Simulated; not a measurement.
# Metal on semiconductor: Si/CdCl2/Be

Is Si/CdCl2/Be a contact for electrons or for holes? The semiconductor is Si diamond(111), undoped, with its far face capped by hydrogen, and the metal is Be hcp(0001) sqrt3 x sqrt3, with CdCl2 1T layers between them (two layers in the relaxed core). After relaxation the nearest pair at the metal is Be–Cl at 3.29 Å, along the normal, too long for a bond. The common net has a side of 3.86 Å, which strains the semiconductor by -0.2 %, the layer between by +0.0 % and the metal by -1.4 %, against typed lattice constants near PBE's. The first steps treat the bulk crystals alone.

Main program and level: unnamed code; PBE+D3(BJ) DFT, plane waves, PAW files, in the first sound run; inputs show where later runs differ.

**1. Starting point**

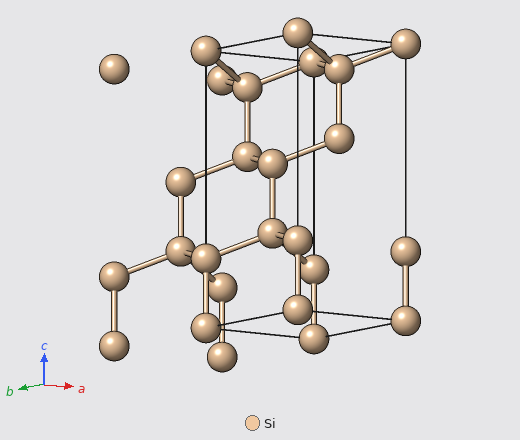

The starting structure, seen from a free direction (silicon light orange). 1×2×1 cells are drawn. Bonds to atoms that aren't drawn are left out. Some periodic images of atoms are drawn too.

**2. The strained electrode, electrode Si diamond(111), k-mesh 12×12×3**

The electrode is held to the junction's net and relaxed along the normal; its spacing is used for the ideal lead layers.

Input file input.yaml:

```yaml
crystal:
  lattice:
    - [3.86, 0.0, 0.0]
    - [-1.93, 3.3428580586, 0.0]
    - [0.0, 0.0, 9.4878191746]
  atoms:
    - { symbol: Si, position: [0.0, 0.0, 0.0] }
    - { symbol: Si, position: [0.0, 0.0, 0.25] }
    - { symbol: Si, position: [0.3333333333, 0.6666666667, 0.3333333333] }
    - { symbol: Si, position: [0.3333333333, 0.6666666667, 0.5833333333] }
    - { symbol: Si, position: [0.6666666667, 0.3333333333, 0.6666666667] }
    - { symbol: Si, position: [0.6666666667, 0.3333333333, 0.9166666667] }
kpoints:
  mp_grid: { grid: [12, 12, 3] }
scf:
  occupations: { method: fermi_dirac, width: 0.1 }
  max_iter: 150
hamiltonian:
  xc: pbe
  dispersion: d3bj
relax:
  f_tol: 0.01
  max_steps: 40
  cell: { fix: [a, b, angles] }
```

The run is started by

```
$ dft run input.yaml --threads 4 --pin off --max-ram 16384MiB --backend cpu --events-out ev --progress --plain --runs-dir out
```

Numbers of over 12 decimals in the logs are rounded to 6 here.

The program printed:

```text
Engine: dft, aarch64-unknown-linux-gnu
Pseudopotentials: kind: paw
Pseudopotential: Si, paw, valence charge 4, recommended cutoff 420 eV (normal), Si.paw
Functional definition: PBE
  parameter kappa = 0.804
  parameter beta = 0.066725
  exchange = pbe_x(kappa = kappa, mu = beta*pi^2/3)
  correlation = pbe_c(beta = beta)
Crystal: 6 atoms, lattice volume = 122.425 Å³
Basis set: ecut = 420 eV, 2431 PW (Γ), exchange–correlation on 54×54×128 points (8 copies of the dense FFT grid, shifted against one another)
Bands: 18, of which v1, the nominal top of the filled ones, is band 12 counted from 1 (11 counted from 0)
Symmetry: 36 space group operations
Space group: R-3m (ITA 166), of the structure as read, at distance tolerance 5.0e-5 Å
k-points: 50 of 432
Non-local potential: Si, projectors of the file, l = 0: 2, l = 1: 2, l = 2: 2
PAW form: soft (Blöchl's): semilocal exchange-correlation on the pseudo side does not see the compensation charge
PAW one-centre angular grid: Si, 110 points (default); XC on 64 Gauss nodes
Initial density: superposition of atomic densities (neutral atoms: chi_scale 0, normalization atom), corrected by the library's trained network
Initial wavefunctions: pseudopotential atomic-orbital guess
Functional: x = pbe(κ = 0.804, μ = 0.219515), c = pbe(β = 0.066725)
SCF iter   1: F=—  HF=-3816.709932 eV  |F-HF|=—  |Δ(HF+E_count)|=         —  Δρ=1.27e-3  dr2=1.28e-3  ethr=1.77e-3  ⟨swp⟩=6.6  Hψ=5609  notcnv=0
preconditioner: auto → Resta (q_TF=auto, 2.079 Å⁻¹)  ε∞=5.4  [insulator: Δε(μ)=0.729 eV  Ē_g=7.840 eV  σ=0.100 eV  W_gap=0.94  n_scr=24 (ndim 8)  ℏωp=16.4 eV  f_vac=0.000  D(μ)=0.04/eV (n_scr^D=0)  ε∞_Penn≈5.4]
SCF iter   2: F=—  HF=-3816.710919 eV  |F-HF|=—  |Δ(HF+E_count)|=   9.87e-4  Δρ=6.83e-4  dr2=3.87e-4  ethr=5.35e-6  ⟨swp⟩=2.3  Hψ=1817  notcnv=0
SCF iter   3: F=—  HF=-3816.711078 eV  |F-HF|=—  |Δ(HF+E_count)|=   1.58e-4  Δρ=8.38e-5  dr2=1.06e-5  ethr=1.61e-6  ⟨swp⟩=2.0  Hψ=1500  notcnv=0
SCF iter   4: F=—  HF=-3816.711087 eV  |F-HF|=—  |Δ(HF+E_count)|=   9.22e-6  Δρ=2.13e-5  dr2=9.48e-7  ethr=4.43e-8  ⟨swp⟩=2.0  Hψ=1500  notcnv=0
iter 5 did not close the SCF: its close was put off for the readings that it lacked (scf_convergence_deferred on its scf_iter line)
SCF iter   5: F=-3816.711088 eV  HF=-3816.711088 eV  |F-HF|=2.52e-8  |Δ(HF+E_count)|=   8.30e-7  Δρ=4.68e-6  dr2=1.49e-8  ethr=3.95e-9  ⟨swp⟩=2.0  Hψ=1494  notcnv=0
SCF iter   6: F=-3816.711088 eV  HF=-3816.711088 eV  |F-HF|=7.91e-11  |Δ(HF+E_count)|=   2.95e-8  Δρ=1.58e-6  dr2=2.02e-9  ethr=6.22e-11  ⟨swp⟩=2.1  Hψ=3031  notcnv=0
SCF 1 converged in 6 iterations: F = -3816.711088 eV  dr2 = 2.02e-9
  greatest PAW one-centre occupation: 0.633 electrons in one spin orbital (limit 2), on the Si atom at site 5 (counted from 0), in its partial waves of l = 0
relax step   1: F+E_penalty+E_count = -3816.71108784 eV  Δ(F+E_penalty+E_count) = +0.000e0 eV  max|allowed force component| = 3.573e-2 eV/Å  Δτ_max = 0.0000 Å  P = -2.082 GPa  Ω = 122.425 Å³  fix = [a, b, alpha, beta, gamma]  reactions: a -1.848, b -1.848 GPa  (6 SCF iters, dr2 threshold 1.00e-7 eV, accepted)
Crystal: 6 atoms, lattice volume = 120.825 Å³
Basis set: ecut = 420 eV, 2347 PW (Γ), exchange–correlation on 54×54×128 points (8 copies of the dense FFT grid, shifted against one another)
Initial density: handed on by an earlier stage of this run
Initial wavefunctions: those handed on with the density
iter 1 solved again at ethr=8.22e-6 eV; its pass at ethr=3.10e-3 eV (dr2=1.97e-3 eV) is discarded
SCF iter   1: F=—  HF=-3816.724268 eV  |F-HF|=—  |Δ(HF+E_count)|=         —  Δρ=1.22e-3  dr2=2.61e-3  ethr=8.22e-6  ⟨swp⟩=2.4  Hψ=5923  notcnv=0
preconditioner: auto → Resta (q_TF=auto, 2.084 Å⁻¹)  ε∞=5.4  [insulator: Δε(μ)=0.611 eV  Ē_g=7.889 eV  σ=0.100 eV  W_gap=0.89  n_scr=24 (ndim 8)  ℏωp=16.5 eV  f_vac=0.000  D(μ)=0.05/eV (n_scr^D=0)  ε∞_Penn≈5.4]
SCF iter   2: F=—  HF=-3816.723606 eV  |F-HF|=—  |Δ(HF+E_count)|=   6.62e-4  Δρ=6.73e-4  dr2=8.19e-4  ethr=8.22e-6  ⟨swp⟩=1.8  Hψ=1288  notcnv=0
SCF iter   3: F=—  HF=-3816.723374 eV  |F-HF|=—  |Δ(HF+E_count)|=   2.32e-4  Δρ=7.79e-5  dr2=9.62e-6  ethr=3.41e-6  ⟨swp⟩=2.4  Hψ=1421  notcnv=0
SCF iter   4: F=—  HF=-3816.723388 eV  |F-HF|=—  |Δ(HF+E_count)|=   1.41e-5  Δρ=1.12e-5  dr2=1.45e-7  ethr=2.50e-9  ⟨swp⟩=5.0  Hψ=3355  notcnv=0
SCF iter   5: F=-3816.723389 eV  HF=-3816.723389 eV  |F-HF|=1.72e-8  |Δ(HF+E_count)|=   3.02e-7  Δρ=2.66e-6  dr2=6.33e-9  ethr=6.05e-10  ⟨swp⟩=2.0  Hψ=3203  notcnv=0
SCF 2 converged in 5 iterations: F = -3816.723389 eV  dr2 = 6.33e-9
  greatest PAW one-centre occupation: 0.634 electrons in one spin orbital (limit 2), on the Si atom at site 5 (counted from 0), in its partial waves of l = 0
relax step   2: F+E_penalty+E_count = -3816.72338874 eV  Δ(F+E_penalty+E_count) = -1.230e-2 eV  max|allowed force component| = 6.321e-2 eV/Å  Δτ_max = 0.0066 Å  P = -0.983 GPa  Ω = 120.825 Å³  energy of the carried Pulay correction = +2.192e-4 eV  fix = [a, b, alpha, beta, gamma]  reactions: a -1.351, b -1.351 GPa  (5 SCF iters, dr2 threshold 6.00e-7 eV, accepted)
Crystal: 6 atoms, lattice volume = 120.805 Å³
iter 1 solved again at ethr=5.94e-8 eV; its pass at ethr=3.10e-3 eV (dr2=1.42e-5 eV) is discarded
SCF iter   1: F=—  HF=-3816.723831 eV  |F-HF|=—  |Δ(HF+E_count)|=         —  Δρ=1.52e-4  dr2=1.93e-5  ethr=5.94e-8  ⟨swp⟩=2.8  Hψ=5990  notcnv=0
preconditioner: auto → Resta (q_TF=auto, 2.084 Å⁻¹)  ε∞=5.4  [insulator: Δε(μ)=0.607 eV  Ē_g=7.887 eV  σ=0.100 eV  W_gap=0.89  n_scr=24 (ndim 8)  ℏωp=16.6 eV  f_vac=0.000  D(μ)=0.05/eV (n_scr^D=0)  ε∞_Penn≈5.4]
SCF iter   2: F=—  HF=-3816.723834 eV  |F-HF|=—  |Δ(HF+E_count)|=   3.22e-6  Δρ=8.51e-5  dr2=5.94e-6  ethr=5.94e-8  ⟨swp⟩=1.0  Hψ=900  notcnv=0
SCF iter   3: F=-3816.723834 eV  HF=-3816.723834 eV  |F-HF|=1.72e-8  |Δ(HF+E_count)|=   3.90e-7  Δρ=5.73e-6  dr2=4.61e-8  ethr=1.04e-9  ⟨swp⟩=3.2  Hψ=3612  notcnv=0
SCF 3 converged in 3 iterations: F = -3816.723834 eV  dr2 = 4.61e-8
relax step   3: F+E_penalty+E_count = -3816.72383371 eV  Δ(F+E_penalty+E_count) = -4.450e-4 eV  max|allowed force component| = 1.118e-2 eV/Å  Δτ_max = 0.0019 Å  P = -0.964 GPa  Ω = 120.805 Å³  energy of the carried Pulay correction = +2.220e-4 eV  fix = [a, b, alpha, beta, gamma]  reactions: a -1.431, b -1.431 GPa  (3 SCF iters, dr2 threshold 2.50e-7 eV, accepted)
[...]
relax step   4: F+E_penalty+E_count = -3816.72384714 eV  Δ(F+E_penalty+E_count) = -1.343e-5 eV  max|allowed force component| = 5.045e-4 eV/Å  Δτ_max = 0.0005 Å  P = -0.968 GPa  Ω = 120.811 Å³  energy of the carried Pulay correction = +2.210e-4 eV  fix = [a, b, alpha, beta, gamma]  reactions: a -1.452, b -1.452 GPa  (3 SCF iters, dr2 threshold 7.81e-9 eV, accepted)
Initial wavefunctions: pseudopotential atomic-orbital guess (no wavefunctions were taken with the density)
iter 1 solved again at ethr=5.20e-8 eV; its pass at ethr=3.10e-3 eV (dr2=1.25e-5 eV) is discarded
SCF iter   1: F=—  HF=-3816.723653 eV  |F-HF|=—  |Δ(HF+E_count)|=         —  Δρ=9.66e-6  dr2=1.36e-8  ethr=5.20e-8  ⟨swp⟩=3.2  Hψ=8318  notcnv=0
SCF iter   2: F=—  HF=-3816.723657 eV  |F-HF|=—  |Δ(HF+E_count)|=   4.06e-6  Δρ=5.03e-6  dr2=3.92e-9  ethr=5.65e-11  ⟨swp⟩=2.2  Hψ=1524  notcnv=0
SCF iter   3: F=—  HF=-3816.723657 eV  |F-HF|=—  |Δ(HF+E_count)|=   5.89e-8  Δρ=4.98e-7  dr2=2.12e-10  ethr=1.63e-11  ⟨swp⟩=2.0  Hψ=1500  notcnv=0
SCF iter   4: F=-3816.723657 eV  HF=-3816.723657 eV  |F-HF|=6.41e-11  |Δ(HF+E_count)|=  2.29e-10  Δρ=2.53e-7  dr2=4.80e-11  ethr=1.00e-12  ⟨swp⟩=4.0  Hψ=2906  notcnv=0
SCF 5 converged in 4 iterations: F = -3816.723657 eV  dr2 = 4.80e-11
relax step   5: F+E_penalty+E_count = -3816.72365699 eV  Δ(F+E_penalty+E_count) = +1.901e-4 eV  max|allowed force component| = 5.316e-4 eV/Å  Δτ_max = 0.0000 Å  P = -0.971 GPa  Ω = 120.811 Å³  fix = [a, b, alpha, beta, gamma]  reactions: a -1.454, b -1.454 GPa  stress off target by 5.03e-3 GPa on what of the cell is left free  SCF on the basis re-selected at this cell (its energy is not comparable with the rows above)  (4 SCF iters)
basis re-selected at this cell: Δ(F+E_penalty+E_count) = +1.901e-4 eV, ΔP = -0.003 GPa vs the last step (what re-selecting the basis moved, of the pressure what is left beyond the Pulay correction that the steps carried, after the strain that the cell walked since its last selection, with what the two solves' SCF thresholds leave and, on support functions, any second-order correction that the steps lacked; it is no m [...]
SCF converged after 4 iterations
Free energy (F): -3816.723657 eV
Harris-Foulkes:  -3816.723657 eV  (|F-HF|=6.41e-11)
Internal energy: -3816.721035 eV  (E = F + TS)
E sigma→0 (E₀):  -3816.722346 eV
Entropy (-TS):   -0.002622 eV (-0.437 meV/atom)
Fermi energy:    6.475996 eV
--- Per-component energies (eV) ---
  E_band       = 26.930537
  E_kinetic    = 241.960921
  E_local      = -165.481553  (includes V_loc(G=0)·N_el)
  E_nonlocal   = 155.859405
  E_hartree    = 44.934868
  E_xc         = -331.057508
  E_vxc        = -280.365052  (∫ρ·V_xc dr)
  E_paw        = -3076.766517  (= ΣΔE_a)
  E_vpaw       = -14.912988  (= ΣTr[D̂ρ^β])
  E_aug_tail   = 0.000036  (compensation charges beyond the density's cutoff)
  E_ewald      = -684.295878
  E_disp       = -1.874809  (pairwise vdW)
  E_smearing   = -0.002622  (= −TS)
  E_closure    = 0.000000  (closes the sum)
  Σ components = -3816.723657   (vs F -3816.723657, Δ=0.00e0)
--- Forces (eV/Å), atoms counted from 1 ---
  atom   1  Si    -0.00000000    -0.00000000    -0.00053157
  atom   2  Si     0.00000000    -0.00000000     0.00053157
  atom   3  Si     0.00000000    -0.00000000    -0.00053157
  atom   4  Si    -0.00000000    -0.00000000     0.00053157
  atom   5  Si    -0.00000000     0.00000000    -0.00053157
  atom   6  Si    -0.00000000     0.00000000     0.00053157
  max |Σ_I F_I| component: 4.93e-17 eV/Å
--- Stress (GPa, compression-positive) ---
       -1.453986       0.000000       0.000000
        0.000000      -1.453986       0.000000
        0.000000       0.000000      -0.005032
  P = ⅓ Tr σ = -0.9710 GPa (-9.710 kbar)
--- Relaxed structure (4 steps of the walk, 4 accepted, 1 SCFs on fresh bases) ---
  F+E_penalty+E_count = -3816.72365699 eV   max|allowed force component| = 5.316e-4 eV/Å   (the final SCF, on the basis selected at the relaxed cell)
  cell:  # Å, volume = 120.8111 Å³
    - [3.860000, 0, 0]
    - [-1.930000, 3.342858, 0]
    - [0, 0, 9.362713]
  atoms:
    - { symbol: Si, position: [0, 0, -0.000447295] }
    - { symbol: Si, position: [0, 0, 0.250447] }
    - { symbol: Si, position: [0.333333, 0.666667, 0.332886] }
    - { symbol: Si, position: [0.333333, 0.666667, 0.583781] }
    - { symbol: Si, position: [0.666667, 0.333333, 0.666219] }
    - { symbol: Si, position: [0.666667, 0.333333, 0.917114] }
```

The job ended after 7.2 s (4 threads of Arm Neoverse V2, shared host; peak memory 0.44 GiB; 27 s of CPU time).

Relaxation path:

```
step  energy less that of the first step (eV)  largest force component (eV/Å)  pressure (GPa)  volume (Å³)
   1                                   0.0000                          0.0357           -2.08       122.43
   2                                  -0.0123                          0.0632           -0.98       120.82
   3                                  -0.0127                          0.0112           -0.96       120.80
   4                                  -0.0128                          0.0005           -0.97       120.81
  5*                                  -0.0126                          0.0005           -0.97       120.81
```

Relaxation steps marked * repeat the geometry before them on a plane-wave basis chosen anew for their cell, so energy and pressure can jump there.

The run keeps the 36 symmetry operations that it works with, so distortions that break them were not tested.

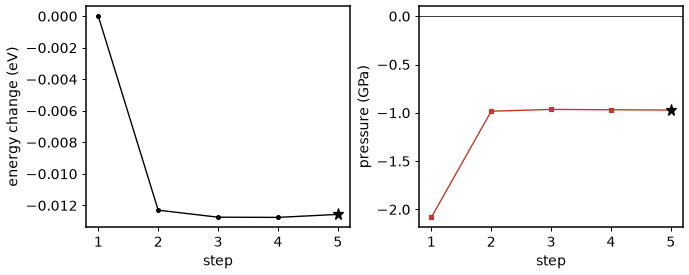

Energy and pressure along the relaxation. Stars mark steps on a basis chosen anew.

```
conventional cell, symmetrised  before  after  change
                         a (Å)   3.860  3.860  -0.0 %
                         b (Å)   3.860  3.860  -0.0 %
                         c (Å)   9.488  9.363  -1.3 %
              volume (Å³/atom)   20.40  20.14  -1.3 %
```

Final coordinates:

```xyz
6
Lattice="3.8600 0.0000 0.0000 -1.9300 3.3429 0.0000 0.0000 0.0000 9.3627" Properties=species:S:1:pos:R:3 pbc="T T T"
Si    0.0000    0.0000   -0.0042
Si    0.0000    0.0000    2.3449
Si    0.0000    2.2286    3.1167
Si    0.0000    2.2286    5.4658
Si    1.9300    1.1143    6.2376
Si    1.9300    1.1143    8.5867
```

Numbers from this step:

- free energy: -3816.7237 eV
- Fermi energy: 6.476 eV
- pressure: -0.9710 GPa

The relaxation ends with a largest force component of 5.3e-4 eV/Å.

(Part 1 of 5 ends here.)

[Logs are printed without paths, hosts, clocks, repeated set-up lines and the standing remarks that a program may print on its own settings, such as how far it seeks lower states.]

[Hosts, paths, dates, database ids (printed as entryN), source tags and the programs' standing remarks are cut or masked in the printed files.]
